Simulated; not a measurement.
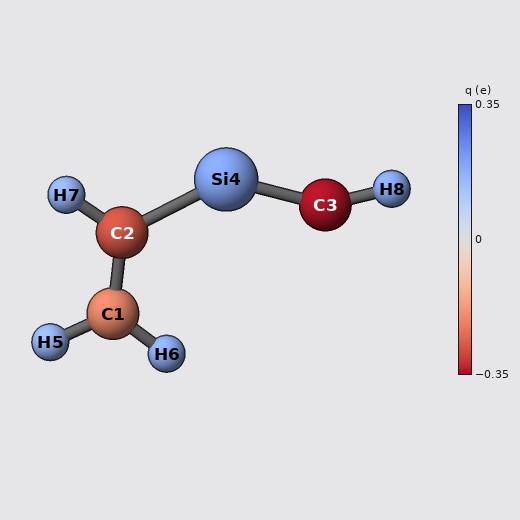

Atoms are coloured by their Mulliken charges. Computed geometry: PBE0-D4/def2-TZVP optimisation. No frequency run is at hand to confirm it as a minimum. Method: RKS PBE0-D4/def2-TZVP.

Q: Which atom carries the highest charge (most positive or least negative)?

A: Si4 (0.18 e).

Q: And the lowest?

A: C3 (−0.34 e).

Give the Mulliken charges atom by atom.

```
atom  value (e)
  C1      −0.20
  C2      −0.27
  C3      −0.34
 Si4       0.18
  H5       0.14
  H6       0.16
  H7       0.15
  H8       0.17
```

Mulliken values depend strongly on the basis set and can even reverse the polarity of a bond.

Run time: the PBE0-D4/def2-TZVP run behind this (8 atoms in its input) took 20 s of wall time on 2 threads of AMD EPYC 7B13. The host was shared with other jobs. The program was a development build.
